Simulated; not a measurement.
# BiH: what a guessed cell relaxes into, part 3 of 3

Aim: relax a trial structure of BiH and see where it ends.

DFT PBE, scalar-relativistic, plane waves, PAW. Earlier steps stand in the parts before.

### 4 Relaxation on the finer mesh

The end of the coarse run is made exact in the group found at a tolerance of 0.06 Å and reduced to its primitive cell.

The input, input.yaml:

```yaml
crystal:
  lattice:
    - [3.7177182019, 0.0, 0.0]
    - [-1.858859101, 3.219638407, 0.0]
    - [0.0, 0.0, 5.6685352804]
  atoms:
    - { symbol: Bi, position: [0.3333333333, 0.6666666667, 0.75] }
    - { symbol: Bi, position: [0.6666666667, 0.3333333333, 0.25] }
    - { symbol: H, position: [0.0, 0.0, 0.0] }
    - { symbol: H, position: [0.0, 0.0, 0.5] }
basis:
  ecutwfc: 420
kpoints:
  mp_grid: { grid: [15, 15, 8] }
hamiltonian:
  xc: pbe
scf:
  occupations: { method: gaussian, width: 0.1 }
output:
  forces: true
  stress: true
  eigenvalues: true
relax:
  adjacent_minimum: "off"
  f_tol: 0.01
  max_steps: 80
  cell: { stress_tol: 0.05 }
```

On the command line:

```bash
dft run input.yaml --threads 1 --pin off --max-ram 2048MiB --backend cpu --events-out ev --progress --plain --runs-dir out
```

The program printed, cut to the lines that bear on the results:

```text
Warning: RAYON_NUM_THREADS=1 ignored (pool sized by the plan → 1); use --threads N
[...]
Pseudopotentials: kind: paw
Pseudopotential: Bi, paw, valence charge 15, recommended cutoff 420 eV (normal), Bi.paw
Pseudopotential: H, paw, valence charge 1, recommended cutoff 420 eV (normal), H.paw
Functional definition: PBE
[...]
Crystal: 4 atoms, lattice volume = 67.851 Å³
[...]
  cell:  # Å, volume = 67.6658 Å³
    - [3.6757404222394365, 2.8541575479744128e-11, 0.0]
    - [-1.837870211144436, 3.18328458336242, 0.0]
    - [0.0, 0.0, 5.782942216756131]
  atoms:
    - { symbol: Bi, position: [0.33333333333333337, 0.6666666666666669, 0.7500000000000001] }
    - { symbol: Bi, position: [0.6666666666666667, 0.33333333333333337, 0.25] }
    - { symbol: H, position: [2.8540342625311095e-34, 3.042316586006169e-34, -1.7695726728032331e-37] }
    - { symbol: H, position: [3.0244937589144186e-34, 3.2105552912229853e-34, 0.5] }
```

Wall time 46 s (1 thread of Arm Neoverse V1, shared host); peak memory 0.43 GiB.

Relaxation path:

```csv
step,energy from step 1 (eV/cell),largest force component (eV/Å),pressure (GPa),volume (Å³)
1,0.0000,0.0000,-0.09,67.85
2,-0.0011,0.0000,0.15,67.56
3,-0.0019,0.0000,-0.13,67.82
4,-0.0020,0.0000,0.00,67.67
5,-0.0020,0.0000,0.00,67.67
```

Step 1 is the start. Step 5 repeats the geometry before it on a plane-wave basis chosen anew for that cell, so its energy need not be comparable with the rows above.

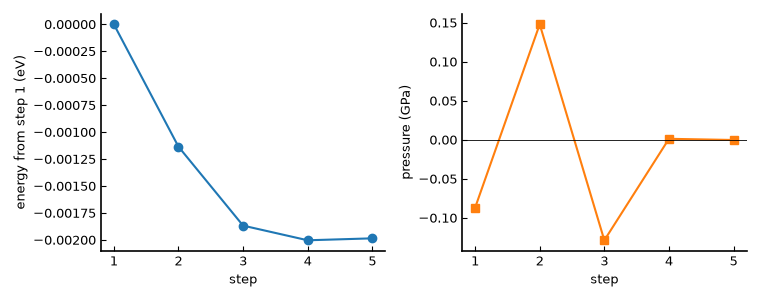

Energy and pressure along the relaxation.

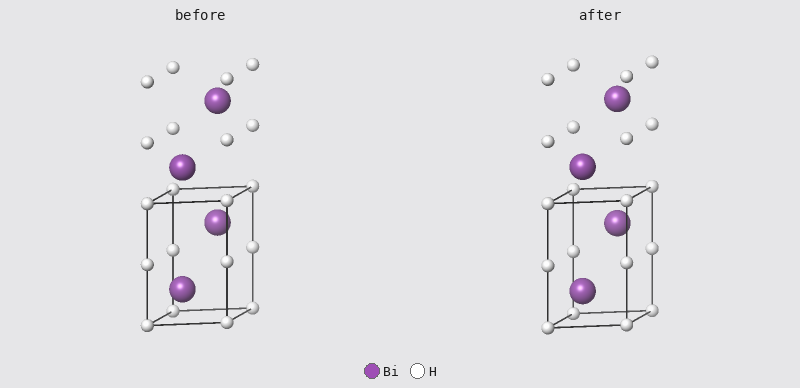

Before and after, at one scale.

|  | before | after | change |
| --- | --- | --- | --- |
| a (Å) | 3.718 | 3.676 | -1.1 % |
| b (Å) | 3.718 | 3.676 | -1.1 % |
| c (Å) | 5.669 | 5.783 | +2.0 % |
| volume (Å³/atom) | 16.96 | 16.92 | -0.3 % |
| shortest distance (Å) | 2.572 | 2.568 | -0.2 % |
| space group (0.01 Å) | P6_3/mmc | P6_3/mmc | same |

The run keeps the 24 symmetry operations of the start, so it could not have lowered the symmetry.

### 5 Changing settings: occupations.method methfessel_paxton, occupations.width 0.005

The input, input.yaml:

```yaml
crystal:
  lattice:
    - [3.6757404222, 0.0, 0.0]
    - [-1.8378702111, 3.1832845834, 0.0]
    - [0.0, 0.0, 5.7829422168]
  atoms:
    - { symbol: Bi, position: [0.3333333333, 0.6666666667, 0.75] }
    - { symbol: Bi, position: [0.6666666667, 0.3333333333, 0.25] }
    - { symbol: H, position: [0.0, 0.0, 0.0] }
    - { symbol: H, position: [0.0, 0.0, 0.5] }
basis:
  ecutwfc: 420
kpoints:
  mp_grid: { grid: [15, 15, 8] }
hamiltonian:
  xc: pbe
scf:
  occupations: { method: methfessel_paxton, width: 0.005 }
output:
  forces: true
  eigenvalues: true
  stress: true
```

On the command line:

```bash
dft run input.yaml --threads 1 --pin off --max-ram 2048MiB --backend cpu --events-out ev --progress --plain --runs-dir out
```

The program printed, cut to the lines that bear on the results:

```text
Warning: RAYON_NUM_THREADS=1 ignored (pool sized by the plan → 1); use --threads N
[...]
[... 4 set-up lines as earlier in the session ...]
[...]
Crystal: 4 atoms, lattice volume = 67.666 Å³
[...]
--- Stress (GPa, compression-positive) ---
        0.037224       0.000000      -0.000000
       -0.000000       0.037224      -0.000000
       -0.000000      -0.000000      -0.108256
  P = ⅓ Tr σ = -0.0113 GPa (-0.113 kbar)
--- Band table (eV; the first three rows and the last of 135) ---
  k-point 0: bands = ["-12.0181", "-12.0173", "-12.0034", "-12.0034", "-11.9951", "-11.9951", "-11.9950", "-11.9950", "-11.9145", "-11.9145", "-2.5738", "0.5516", "4.3397", "10.9892", "13.5678", "13.5678", "14.6875", "14.8148", "14.8148", "15.6917"]
[...]
```

It took 8.4 s on 1 thread of Arm Neoverse V1, shared host; peak memory 0.41 GiB.

```csv
run,ending,energy change,pressure (GPa),gap (eV),force (eV/Å),cycles,time
step 4,converged,0,0.0,0.00,0.00,-,46 s
variant,converged,+0.2 meV/atom (σ→0),0.0,0.00,0.00,6,8.4 s
```

Changing the smearing leaves the energy as it was (+0.2 meV/atom).

### 6 Summary of results

This closing draws on all 3 parts. Changes of volume or cell count from the first structure of part 1.

| quantity | value |
| --- | --- |
| symmetry at the end (tolerance 0.05 Å) | space group P6_3/mmc (No. 194) |
| conventional cell | a = 3.676 Å, b = 3.676 Å, c = 5.783 Å, α = 90.00°, β = 90.00°, γ = 120.00° |
| volume | 16.92 Å³/atom |
| energy over the elements (uncorrected; H, N, O, F and Cl as molecules) | +0.64 eV/atom |
| gap on the mesh | none (metal) |

The space group P6_3/mmc (No. 194) is kept, and the volume per atom grows by 6.4 % from the first guess. The formation energy is positive, so the separate elements lie lower. No finished test with a distortion of lower symmetry is shown, so the end may be a saddle point. The runs treat Bi without spin-orbit coupling.
